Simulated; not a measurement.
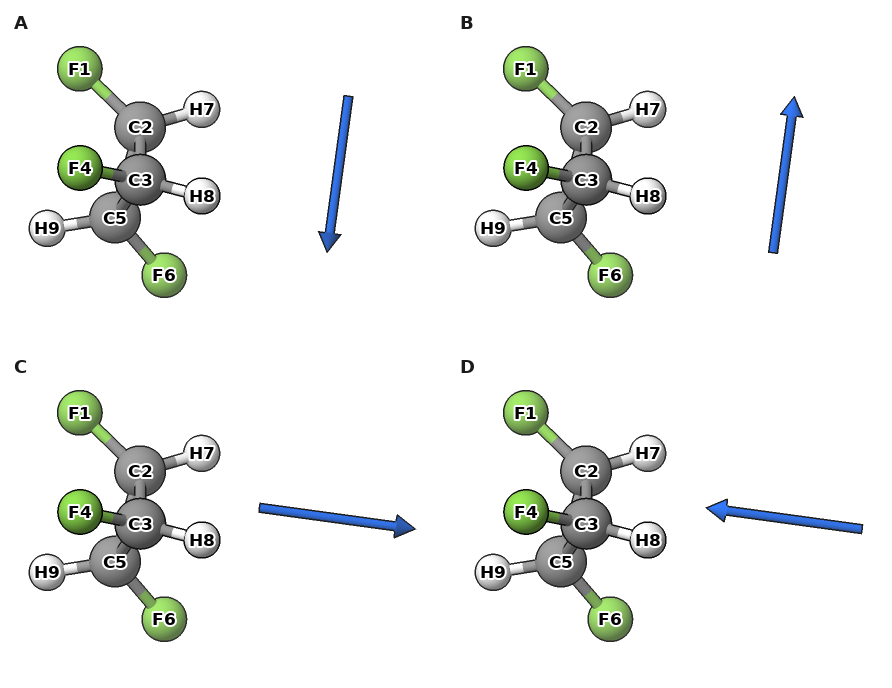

The same molecule four times, each with an arrow. The geometry was computed by an optimisation with PBE-D4/def2-SVP. No frequency run is at hand to confirm it as a minimum. Method: RKS PBE-D4/def2-SVP.

Which arrow points along the dipole moment, from the negative to the positive end?

C. The dipole moment is 1.08 D; it points from the side of H9 to the side of H7, H8 (the outermost atoms at the two ends).

A run of the calculation behind this (9 atoms in its input) took 6.5 s (wall time) on 4 threads of Arm Neoverse V1. The host was shared with other jobs. The program was a development build.
